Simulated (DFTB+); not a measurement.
**Geometry relaxation of Si2H3F3 (part 2 of 2)**

Continued. System: Si2H3F3. Method: GFN2-xTB, R-SCC, dispersion built in (DFTB+ 25.1). The geometry comes from this level: PBE0-D4/def2-TZVP.

Geometry of the input (Å):
```
F  -1.7525  -0.0431  1.4763
Si -0.2543  0.3928  1.1153
Si 0.2915  -0.3423  -1.0544
F  0.1538  -1.9251  -1.1403
F  -0.7250  0.2801  -2.1085
H  -0.1601  1.8729  1.1924
H  0.6680  -0.2148  2.1080
H  1.6636  0.0139  -1.4885
```

Output, continued:
```
 iSCC Total electronic   Diff electronic      SCC error
    1   -0.19447033E+02    0.00000000E+00    0.12375596E-01
    2   -0.19447033E+02   -0.34274695E-04    0.10407650E-01
    3   -0.19447033E+02    0.57244744E-06    0.60482888E-02
    4   -0.19447041E+02   -0.47989637E-06    0.14824677E-02
    5   -0.19447041E+02   -0.72480922E-05    0.26408649E-03
    6   -0.19447041E+02   -0.27826526E-06    0.21867318E-03
    7   -0.19447042E+02   -0.11210451E-06    0.80001677E-04
    8   -0.19447042E+02   -0.62409637E-06    0.30201617E-04
    9   -0.19447042E+02   -0.20966237E-06    0.59221828E-05

Total Energy:                      -19.3768872502 H         -527.2719 eV
Extrapolated to 0K:                -19.3768872502 H         -527.2719 eV
Total Mermin free energy:          -19.3768872502 H         -527.2719 eV
Force related energy:              -19.3768872502 H         -527.2719 eV

Maximal force component:             0.288293E-02
Averaged force norm:                 0.161432E-02

--------------------------------------------------------------------------------

***  Geometry step: 11

 iSCC Total electronic   Diff electronic      SCC error
    1   -0.19446490E+02    0.00000000E+00    0.10308671E-01
    2   -0.19446494E+02    0.55168361E-03    0.70145820E-02
    3   -0.19446503E+02   -0.42292605E-05    0.33550773E-02
    4   -0.19446504E+02   -0.88193312E-05    0.87978361E-03
    5   -0.19446506E+02   -0.13313027E-05    0.30224791E-03
    6   -0.19446505E+02   -0.10321436E-05    0.18854792E-03
    7   -0.19446505E+02    0.58846201E-07    0.32330292E-04
    8   -0.19446505E+02    0.20161358E-06    0.16644057E-04
    9   -0.19446505E+02   -0.72374874E-07    0.79974376E-05

Total Energy:                      -19.3769090353 H         -527.2725 eV
Extrapolated to 0K:                -19.3769090353 H         -527.2725 eV
Total Mermin free energy:          -19.3769090353 H         -527.2725 eV
Force related energy:              -19.3769090353 H         -527.2725 eV

Maximal force component:             0.119605E-02
Averaged force norm:                 0.764565E-03

--------------------------------------------------------------------------------

***  Geometry step: 12

 iSCC Total electronic   Diff electronic      SCC error
    1   -0.19446695E+02    0.00000000E+00    0.14852216E-01
    2   -0.19446701E+02   -0.18950183E-03    0.12642059E-01
    3   -0.19446711E+02   -0.59696477E-05    0.56233829E-02
    4   -0.19446712E+02   -0.10225638E-04    0.10955384E-02
    5   -0.19446713E+02   -0.98580581E-06    0.48389301E-03
    6   -0.19446713E+02   -0.69718120E-06    0.22134360E-03
    7   -0.19446713E+02   -0.70608370E-06    0.97624425E-04
    8   -0.19446713E+02    0.15123156E-06    0.39506114E-04
    9   -0.19446713E+02    0.23498187E-06    0.15483965E-04
   10   -0.19446713E+02   -0.77013084E-07    0.12201666E-05

Total Energy:                      -19.3769132710 H         -527.2726 eV
Extrapolated to 0K:                -19.3769132710 H         -527.2726 eV
Total Mermin free energy:          -19.3769132710 H         -527.2726 eV
Force related energy:              -19.3769132710 H         -527.2726 eV

Maximal force component:             0.155787E-02
Averaged force norm:                 0.967534E-03

--------------------------------------------------------------------------------

***  Geometry step: 13

 iSCC Total electronic   Diff electronic      SCC error
    1   -0.19446456E+02    0.00000000E+00    0.71798870E-02
    2   -0.19446457E+02    0.25761630E-03    0.58086181E-02
    3   -0.19446466E+02   -0.17733009E-05    0.23142677E-02
    4   -0.19446469E+02   -0.85008943E-05    0.51609569E-03
    5   -0.19446469E+02   -0.33768537E-05    0.23455817E-03
    6   -0.19446469E+02    0.36624688E-06    0.14999687E-03
    7   -0.19446469E+02    0.10606359E-06    0.57086687E-04
    8   -0.19446469E+02   -0.31967836E-07    0.27158783E-04
    9   -0.19446469E+02   -0.62012298E-07    0.80893861E-05

Total Energy:                      -19.3769276550 H         -527.2730 eV
Extrapolated to 0K:                -19.3769276550 H         -527.2730 eV
Total Mermin free energy:          -19.3769276550 H         -527.2730 eV
Force related energy:              -19.3769276550 H         -527.2730 eV

Maximal force component:             0.551352E-03
Averaged force norm:                 0.340952E-03

Geometry converged

--------------------------------------------------------------------------------
--------------------------------------------------------------------------------
Pre-SCC initialisation                 +       0.01 (  8.5%)       0.02 (  3.9%)
SCC                                    +       0.12 ( 75.0%)       0.34 ( 88.5%)
Post-SCC processing                    +       0.03 ( 15.9%)       0.03 (  7.3%)
--------------------------------------------------------------------------------
Missing                                +       0.00 (  0.6%)       0.00 (  0.3%)
Total                                  =       0.16 (100.0%)       0.38 (100.0%)
--------------------------------------------------------------------------------
```

File detailed.out:
```
Fermi distribution function

Geometry optimization step: 13

********************************************************************************
 iSCC Total electronic   Diff electronic      SCC error
    9   -0.19446469E+02   -0.62012298E-07    0.80893861E-05
********************************************************************************

Coordinates of moved atoms (au):
    1     -3.22631049     -0.01383882      2.86673476
    2     -0.39402780      0.76275085      2.07583113
    3      0.60279724     -0.59049078     -1.91013169
    4      0.27878060     -3.57793284     -2.26696159
    5     -1.31510642      0.42094044     -4.02308042
    6     -0.40624223      3.50981237      2.31772562
    7      1.14896331     -0.41091404      4.03740378
    8      3.09382731     -0.03532061     -2.90798206

 Total charge:    -0.00000000

 Atomic gross charges (e)
 Atom           Charge
    1      -0.26430556
    2       0.48182635
    3       0.54971611
    4      -0.26388149
    5      -0.26424751
    6      -0.08392957
    7      -0.08394667
    8      -0.07123166

Nr. of electrons (up):     32.00000000
Atom populations (up)
 Atom       Population
    1       7.26430556
    2       3.51817365
    3       3.45028389
    4       7.26388149
    5       7.26424751
    6       1.08392957
    7       1.08394667
    8       1.07123166

l-shell populations (up)
 Atom Sh.   l       Population
    1   1   0       1.75903129
    1   2   1       5.50527427
    2   1   0       1.34776471
    2   2   1       1.78913743
    2   3   2       0.38127151
    3   1   0       1.28582192
    3   2   1       1.63902776
    3   3   2       0.52543422
    4   1   0       1.75239655
    4   2   1       5.51148494
    5   1   0       1.75260826
    5   2   1       5.51163925
    6   1   0       1.08392957
    7   1   0       1.08394667
    8   1   0       1.07123166

Orbital populations (up)
 Atom Sh.   l   m       Population  Label
    1   1   0   0       1.75903129  s
    1   2   1  -1       1.88430701  p_y
    1   2   1   0       1.88164629  p_z
    1   2   1   1       1.73932097  p_x
    2   1   0   0       1.34776471  s
    2   2   1  -1       0.65302092  p_y
    2   2   1   0       0.71520387  p_z
    2   2   1   1       0.42091264  p_x
    2   3   2  -2       0.05547305  d_xy
    2   3   2  -1       0.11647172  d_yz
    2   3   2   0       0.01804372  d_z2
    2   3   2   1       0.11628345  d_xz
    2   3   2   2       0.07499955  d_x2-y2
    3   1   0   0       1.28582192  s
    3   2   1  -1       0.40407143  p_y
    3   2   1   0       0.66167017  p_z
    3   2   1   1       0.57328616  p_x
    3   3   2  -2       0.11585277  d_xy
    3   3   2  -1       0.05705539  d_yz
    3   3   2   0       0.11204168  d_z2
    3   3   2   1       0.13464050  d_xz
    3   3   2   2       0.10584388  d_x2-y2
    4   1   0   0       1.75239655  s
    4   2   1  -1       1.72431877  p_y
    4   2   1   0       1.89419131  p_z
    4   2   1   1       1.89297486  p_x
    5   1   0   0       1.75260826  s
    5   2   1  -1       1.88749642  p_y
    5   2   1   0       1.79993979  p_z
    5   2   1   1       1.82420304  p_x
    6   1   0   0       1.08392957  s
    7   1   0   0       1.08394667  s
    8   1   0   0       1.07123166  s

Fermi level:                        -0.3207208474 H           -8.7273 eV
Band energy:                       -18.9049045287 H         -514.4286 eV
TS:                                  0.0000000000 H            0.0000 eV
Band free energy (E-TS):           -18.9049045287 H         -514.4286 eV
Extrapolated E(0K):                -18.9049045287 H         -514.4286 eV
Input / Output electrons (q):     32.0000000000     32.0000000000

Energy H0:                         -19.5011974808 H         -530.6546 eV
Energy SCC:                          0.0547286205 H            1.4892 eV
Total Electronic energy:           -19.4464688603 H         -529.1653 eV
Repulsive energy:                    0.0740023200 H            2.0137 eV
Total energy:                      -19.3769276550 H         -527.2730 eV
Extrapolated to 0:                 -19.3769276550 H         -527.2730 eV
Total Mermin free energy:          -19.3769276550 H         -527.2730 eV
Force related energy:              -19.3769276550 H         -527.2730 eV

Non-constrained calculation

SCC converged

Full geometry written in geo_end.{xyz|gen}

Total Forces
    1      0.000000813156     -0.000048793613     -0.000112522960
    2     -0.000135533075      0.000133608958      0.000511669112
    3      0.000161078453      0.000209151263     -0.000551351530
    4     -0.000025987500     -0.000237912731      0.000127118435
    5      0.000074041457      0.000037723594      0.000236043228
    6     -0.000048380495      0.000003747295      0.000047104418
    7     -0.000066079921      0.000015468842      0.000029602696
    8      0.000040047926     -0.000112993610     -0.000287663398

Maximal derivative component:        0.551352E-03 au
Max force for moved atoms::          0.551352E-03 au

Dipole moment:    1.00310039    0.61820549    0.50387574 au
Dipole moment:    2.54962709    1.57132176    1.28072448 Debye

Geometry converged
```

Trajectory as extended XYZ (Å, eV, eV/Å), 14 frames, from step=0 to step=13:
```
8
Properties=species:S:1:pos:R:3 step=0 energy=-527.14660
F    -1.7525   -0.0431    1.4763
Si   -0.2543    0.3928    1.1153
Si    0.2915   -0.3423   -1.0544
F     0.1538   -1.9251   -1.1403
F    -0.7250    0.2801   -2.1085
H    -0.1601    1.8729    1.1924
H     0.6680   -0.2148    2.1080
H     1.6636    0.0139   -1.4885
8
Properties=species:S:1:pos:R:3 step=1 energy=-527.07823
F    -1.7518   -0.0437    1.4742
Si   -0.2640    0.3923    1.1229
Si    0.2849   -0.3509   -1.0680
F     0.1545   -1.9228   -1.1371
F    -0.7240    0.2815   -2.1049
H    -0.1578    1.8780    1.1913
H     0.6730   -0.2166    2.1099
H     1.6702    0.0167   -1.4881
8
Properties=species:S:1:pos:R:3 step=2 energy=-527.18856
F    -1.7579   -0.0440    1.4791
Si   -0.2413    0.3944    1.1071
Si    0.3015   -0.3314   -1.0388
F     0.1528   -1.9324   -1.1432
F    -0.7293    0.2811   -2.1150
H    -0.1619    1.8685    1.1933
H     0.6638   -0.2131    2.1062
H     1.6573    0.0114   -1.4885
8
Properties=species:S:1:pos:R:3 step=3 energy=-527.18860
F    -1.6892   -0.0158    1.4814
Si   -0.2280    0.3823    1.0673
Si    0.2922   -0.3096   -0.9805
F     0.1554   -1.8724   -1.1692
F    -0.6853    0.2371   -2.0954
H    -0.1852    1.8239    1.2040
H     0.6170   -0.1984    2.0910
H     1.6082   -0.0125   -1.4984
8
Properties=species:S:1:pos:R:3 step=4 energy=-527.23927
F    -1.7100   -0.0244    1.4804
Si   -0.2309    0.3849    1.0759
Si    0.2963   -0.3135   -0.9930
F     0.1545   -1.8924   -1.1612
F    -0.6998    0.2513   -2.1024
H    -0.1779    1.8364    1.2007
H     0.6309   -0.2023    2.0948
H     1.6219   -0.0055   -1.4949
8
Properties=species:S:1:pos:R:3 step=5 energy=-527.25418
F    -1.7242   -0.0290    1.4828
Si   -0.2253    0.3910    1.0849
Si    0.3017   -0.3160   -1.0037
F     0.1535   -1.9010   -1.1596
F    -0.7059    0.2558   -2.1066
H    -0.1766    1.8415    1.1999
H     0.6350   -0.2045    2.0972
H     1.6269   -0.0033   -1.4945
8
Properties=species:S:1:pos:R:3 step=6 energy=-527.22641
F    -1.7040   -0.0221    1.4804
Si   -0.2285    0.3842    1.0722
Si    0.2944   -0.3125   -0.9890
F     0.1550   -1.8843   -1.1631
F    -0.6941    0.2465   -2.0986
H    -0.1796    1.8306    1.2012
H     0.6259   -0.2001    2.0919
H     1.6159   -0.0079   -1.4948
8
Properties=species:S:1:pos:R:3 step=7 energy=-527.23551
F    -1.7047   -0.0217    1.4819
Si   -0.2281    0.3862    1.0764
Si    0.2970   -0.3126   -0.9917
F     0.1543   -1.8868   -1.1648
F    -0.6957    0.2461   -2.1013
H    -0.1815    1.8332    1.2023
H     0.6257   -0.2019    2.0948
H     1.6180   -0.0081   -1.4972
8
Properties=species:S:1:pos:R:3 step=8 energy=-527.26558
F    -1.7141   -0.0147    1.5062
Si   -0.2128    0.4011    1.0966
Si    0.3059   -0.3160   -1.0078
F     0.1526   -1.8883   -1.1895
F    -0.6914    0.2297   -2.1194
H    -0.2002    1.8497    1.2151
H     0.6178   -0.2125    2.1195
H     1.6272   -0.0146   -1.5203
8
Properties=species:S:1:pos:R:3 step=9 energy=-527.27174
F    -1.7101   -0.0099    1.5137
Si   -0.2111    0.4030    1.0994
Si    0.3123   -0.3116   -1.0033
F     0.1511   -1.8933   -1.2000
F    -0.6929    0.2245   -2.1298
H    -0.2087    1.8565    1.2208
H     0.6138   -0.2170    2.1303
H     1.6306   -0.0178   -1.5308
8
Properties=species:S:1:pos:R:3 step=10 energy=-527.27196
F    -1.7086   -0.0096    1.5129
Si   -0.2136    0.4036    1.1031
Si    0.3134   -0.3131   -1.0079
F     0.1503   -1.8940   -1.1995
F    -0.6941    0.2247   -2.1297
H    -0.2094    1.8584    1.2211
H     0.6143   -0.2182    2.1318
H     1.6327   -0.0173   -1.5317
8
Properties=species:S:1:pos:R:3 step=11 energy=-527.27256
F    -1.7091   -0.0087    1.5155
Si   -0.2114    0.4045    1.1032
Si    0.3153   -0.3129   -1.0090
F     0.1497   -1.8942   -1.2014
F    -0.6941    0.2232   -2.1311
H    -0.2116    1.8593    1.2229
H     0.6127   -0.2187    2.1343
H     1.6336   -0.0180   -1.5340
8
Properties=species:S:1:pos:R:3 step=12 energy=-527.27267
F    -1.7084   -0.0079    1.5168
Si   -0.2086    0.4031    1.0974
Si    0.3164   -0.3120   -1.0083
F     0.1487   -1.8930   -1.2002
F    -0.6944    0.2228   -2.1291
H    -0.2130    1.8567    1.2249
H     0.6096   -0.2170    2.1345
H     1.6347   -0.0183   -1.5357
8
Properties=species:S:1:pos:R:3 step=13 energy=-527.27306
F    -1.7073   -0.0073    1.5170
Si   -0.2085    0.4036    1.0985
Si    0.3190   -0.3125   -1.0108
F     0.1475   -1.8934   -1.1996
F    -0.6959    0.2228   -2.1289
H    -0.2150    1.8573    1.2265
H     0.6080   -0.2175    2.1365
H     1.6372   -0.0187   -1.5388
```

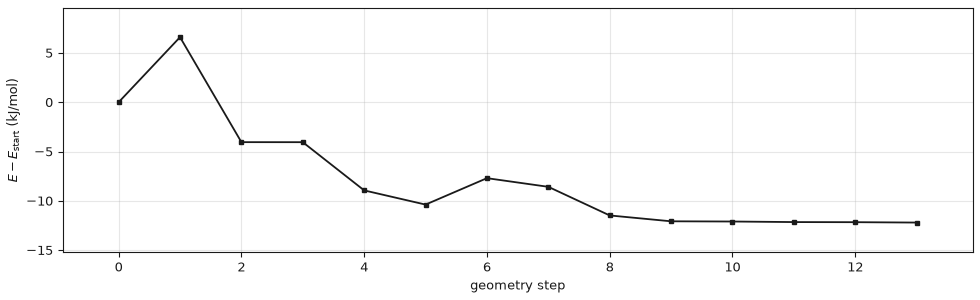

*Progress of the relaxation, step by step (steps are counted from 0).*

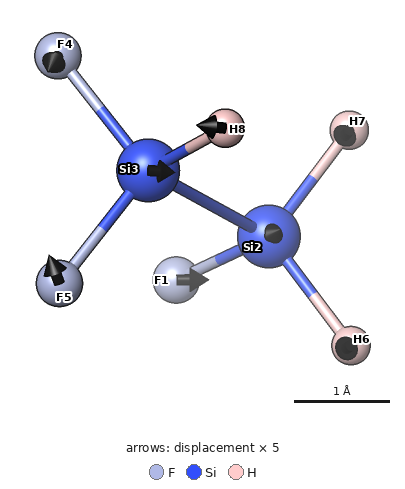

*The starting structure with the displacements as black arrows, magnified 5 times (ball-and-stick view, seen at a tilt). The two geometries are laid on each other by the best rigid fit.*

After 13 geometry steps the energy has fallen by 12.2 kJ/mol. F1 moves most after the best rigid fit: 0.070 Å. Largest moves by element: F 0.070 Å, H 0.067 Å, Si 0.060 Å. Among the contacts that change: Si2–Si3 2.355 → 2.289 Å, Si3–H8 1.483 → 1.450 Å, Si2–H6 1.485 → 1.459 Å, Si3–F4 1.591 → 1.601 Å. Among the angles that change: F4–Si3–F5 107.3° → 100.4°, F1–Si2–H6 108.6° → 103.1°, Si2–Si3–H8 114.2° → 118.8°. (Atoms are counted from 1 in the order of the input.)

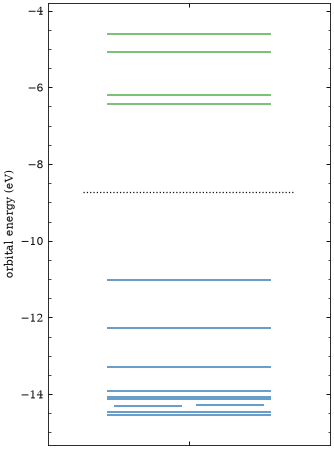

*Orbital energies near the frontier; the dotted line parts filled from empty levels, and levels within 0.02 eV of each other stand side by side.*

Highest filled −11.02 eV, lowest empty −6.43 eV, 4.59 eV apart.

Results in brief:

- outcome: converged
- Mermin free energy: −19.376928 hartree
- basis functions: 33
- largest force: 0.031 eV/Å
- HOMO: −11.02 eV
- LUMO: −6.43 eV
- dipole moment: 3.26 D
- peak memory: 0.071 GiB

Remarks:

Settings noted for this run: optimiser.

Run time: the DFTB+ run behind this (8 atoms in its input) needed 0.42 s (wall time) on one thread of Intel Xeon Platinum 8488C (Sapphire Rapids). The command was `dftb+ > run.log`. The host was shared with other jobs.
